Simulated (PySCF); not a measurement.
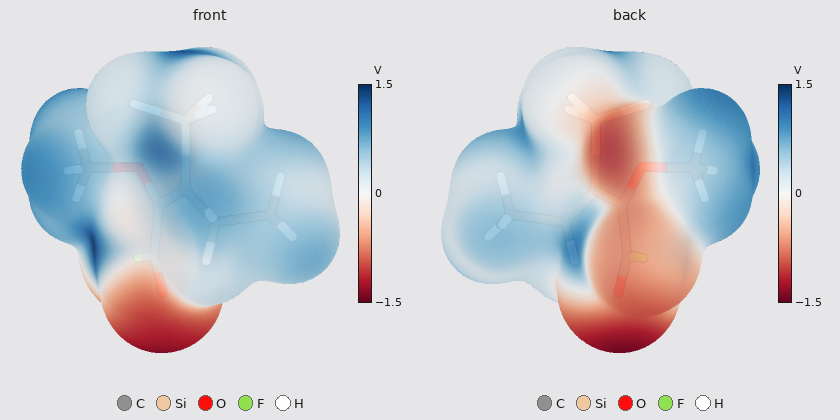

C$_{6}$H$_{11}$FO$_{2}$Si. The molecular electrostatic potential painted on the density surface at 0.002 e/bohr³, seen from the front and from behind; red is negative and blue positive.

Geometry: GFN2-xTB.

Level of theory: PySCF 2.14.0, PBE0/pcSseg-1, SCF density, gas phase, non-relativistic.

```xyz
21

C    -2.7263   -0.5653   -0.1153
C    -1.6164    0.0477   -0.9723
C    -0.4072    0.2782   -0.1382
Si   -0.3637    1.5851    1.2397
C     0.7247   -0.4499   -0.1721
O     1.6434   -0.1460    0.8167
C     2.9505    0.1973    0.3937
C     0.9765   -1.5756   -1.0639
O     0.4208   -1.9006   -2.0626
F     2.0107   -2.3623   -0.6174
H    -2.4158   -1.5380    0.2590
H    -3.6274   -0.6941   -0.7095
H    -2.9529    0.0763    0.7335
H    -1.9589    1.0130   -1.3541
H    -1.4015   -0.6058   -1.8170
H    -0.2957    0.9350    2.5426
H     0.7624    2.4831    0.9942
H    -1.6094    2.3520    1.1218
H     3.4665    0.5395    1.2886
H     2.9247    1.0053   -0.3443
H     3.4861   -0.6580   -0.0235
```

> Describe the electrostatic potential map.

The most negative region (about −1.4 V) lies over O9, the most positive (about +1.3 V) over Si4, C7 and C8. O9 is a likely acceptor of a hydrogen bond.

Run time: the PBE0/pcSseg-1 NMR shielding run behind this (21 atoms in its input) took 3.1 min on one thread (processor not recorded).
